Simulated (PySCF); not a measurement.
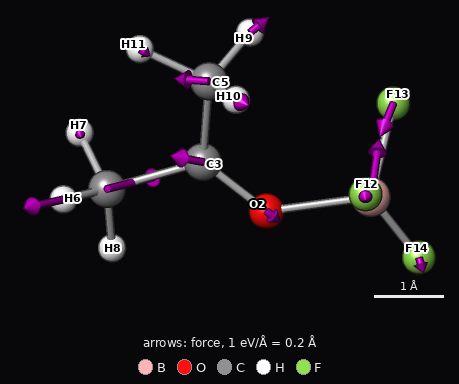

Starting geometry of C$_{3}$H$_{6}$BF$_{3}$O with the computed forces as purple arrows. A ball-and-stick model, seen at a tilt.

The start comes from GFN2-xTB. Its atoms were then displaced at random by about 0.03 Å.

Method: PBE0-D3(BJ)/def2-SVP geometry optimisation, gas phase (PySCF 2.14.0, density-fitted response routines). 

Question: What follows when this structure is relaxed?

Answer: It isn't relaxed: the largest force vector, on a C atom, is 7.30 eV/Å. The final displacements follow the starting forces only in part (cosine between the two patterns 0.65). After 11 geometry steps the energy has fallen by 23.7 kcal/mol. The largest move after the best rigid fit is that of the B atom, 0.11 Å. By element the largest moves are B 0.11 Å, C 0.09 Å, H 0.09 Å, F 0.08 Å, O 0.03 Å. Among the contacts that change: B–F 1.533 → 1.363 Å, C–H 0.988 → 1.102 Å, C–H 1.055 → 1.101 Å, B–F 1.321 → 1.363 Å. Bond angles that change, for instance: C–C–H 117.8° → 109.4°, F–B–F 107.3° → 115.6°, F–B–F 123.6° → 115.7°. The run took 4.8 min on 1 thread of Intel(R) Xeon(R) Processor @ 2.50GHz, with other jobs on the host.
